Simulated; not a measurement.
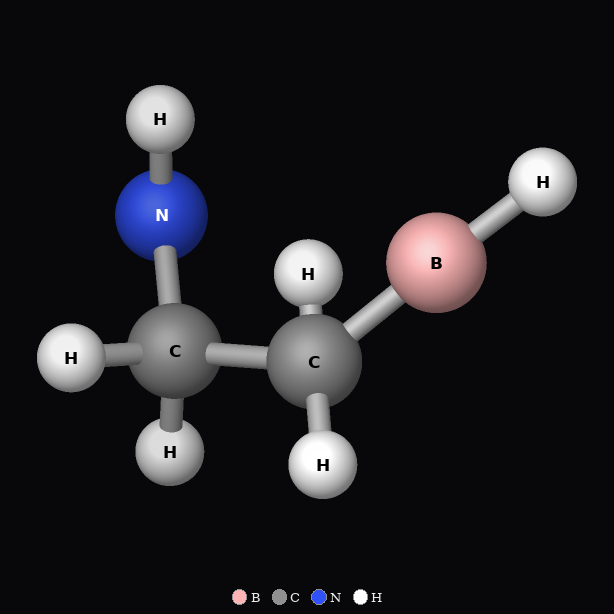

Starting geometry of the run.

Input file:

```yaml
crystal:
  periodic: [false, false, false]
  atoms:
    - {symbol: B, position_ang: [-1.109239, 1.188255, -0.705227]}
    - {symbol: C, position_ang: [-0.956739, -0.101914, -0.242985]}
    - {symbol: C, position_ang: [0.239410, -0.809764, 0.331638]}
    - {symbol: N, position_ang: [1.464411, -0.039032, 0.434969]}
    - {symbol: H, position_ang: [-1.284280, 2.278347, -1.109078]}
    - {symbol: H, position_ang: [-1.875291, -0.695386, -0.315305]}
    - {symbol: H, position_ang: [-0.006931, -1.183795, 1.331917]}
    - {symbol: H, position_ang: [0.454189, -1.702330, -0.266974]}
    - {symbol: H, position_ang: [-0.381980, 0.310008, -0.555975]}
    - {symbol: H, position_ang: [1.753260, 0.289858, -0.478644]}
basis:
  gaussian: {orbitals: def2-SVP}
hamiltonian: {xc: pbe, dispersion: d4}
relax: {f_tol: 0.03, max_steps: 250}
```

It was started with:

```sh
dft run in.yaml --threads 2 --pin off --events-out ev --progress --plain --max-ram 4352MiB
```

What the program printed (its end):

```
990 factors; their error is unknown
mean field -4329.10797842 eV, -159.0917838323 hartree, gradient 9.9e-6 eV, S^2 0.000000; 1 other end points of the search recorded, 0 dependent functions left out
the calculation of the forces begins
reference -4329.10801109 eV, -159.0917850329 hartree; 15, 15 occupied and 71, 71 virtual orbitals, 990 factors
Total energy: -4329.26456320 eV, -159.0975382167 hartree
Atom 0 at    -0.335564     1.103102    -0.474421 Å, force     0.006524    -0.003027     0.002932 eV/Å
Atom 1 at    -1.085173    -0.318299    -0.522398 Å, force    -0.004859    -0.001013    -0.003363 eV/Å
Atom 2 at     0.208736    -0.832368     0.182341 Å, force     0.004929     0.005866     0.002253 eV/Å
Atom 3 at     0.778232     0.521388     0.159971 Å, force    -0.006737     0.000200    -0.002910 eV/Å
Atom 4 at    -0.535191     2.254436    -0.807105 Å, force    -0.000097     0.000462    -0.000463 eV/Å
Atom 5 at    -2.010230    -0.424337     0.079345 Å, force     0.000838     0.000206     0.000652 eV/Å
Atom 6 at     0.056233    -1.238491     1.208007 Å, force    -0.000247    -0.001299     0.000082 eV/Å
Atom 7 at     0.797739    -1.577498    -0.399056 Å, force    -0.000215    -0.000762    -0.001081 eV/Å
Atom 8 at    -1.269451    -0.759024    -1.522894 Å, force     0.000161     0.000083     0.001136 eV/Å
Atom 9 at     1.691478     0.805339     0.520545 Å, force    -0.000298    -0.000715     0.000760 eV/Å
Dipole moment:     0.246372    -0.186370     0.152437 e Å
```

The run behind this (10 atoms in its input) took 27 s of wall time on 2 threads of Arm Neoverse V1. The host was shared, so the time is rough. The program was a development build.
